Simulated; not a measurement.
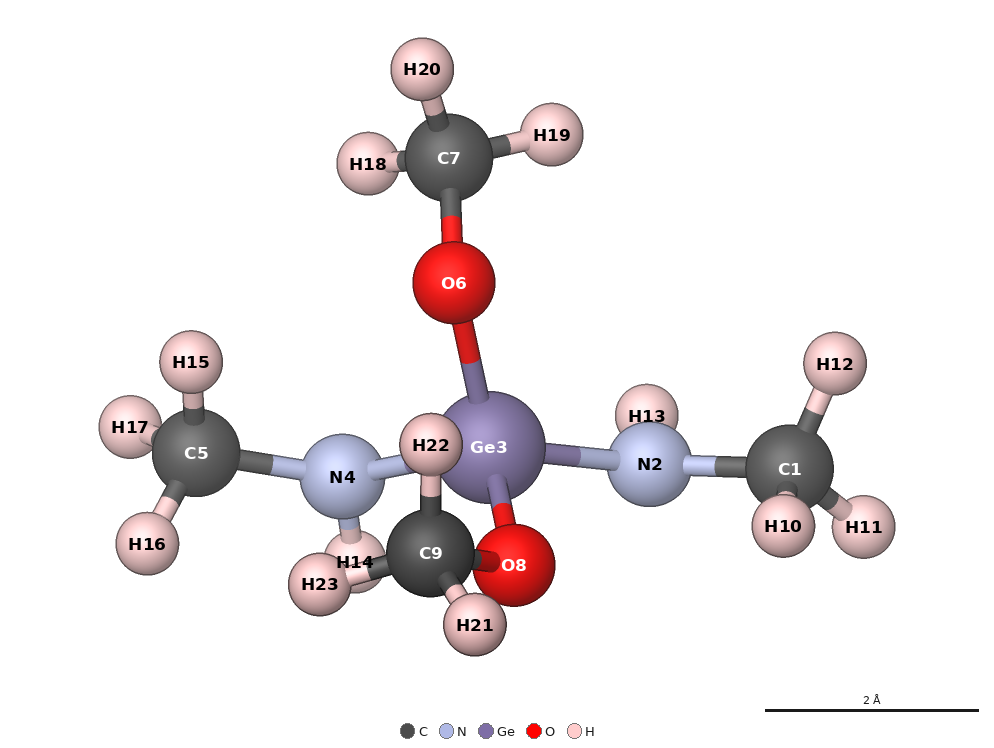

The atoms are numbered. The computed structure is the end point of a PBE0-D4/def2-TZVP optimisation. No frequency run is at hand to confirm it as a minimum.

Q: How are the neighbours of atom 5 arranged?

A: C5 has 4 neighbours (N4 at 1.45, H15 at 1.09, H16 at 1.10, H17 at 1.09 Å); the arrangement is tetrahedral.

Q: How are the neighbours of atom 8 arranged?

A: O8 has 2 neighbours (Ge3 at 1.77, C9 at 1.41 Å); the arrangement is bent.

Q: How are the neighbours of atom 9 arranged?

A: C9 has 4 neighbours (O8 at 1.41, H21 at 1.09, H22 at 1.09, H23 at 1.10 Å); the arrangement is tetrahedral.

Q: Describe the coordination of atom 1.

A: C1 has 4 neighbours (N2 at 1.45, H10 at 1.09, H11 at 1.09, H12 at 1.10 Å); the arrangement is tetrahedral.

Q: What is the dihedral angle C1–N2–Ge3–N4?

A: 171° in size, that is anti.

Time and hardware: the PBE0-D4/def2-TZVP relaxation behind this (23 atoms in its input) took 2.5 min on one NVIDIA H100 GPU, with 4 threads (processor not recorded). The GPU was shared, and the program was a development build.
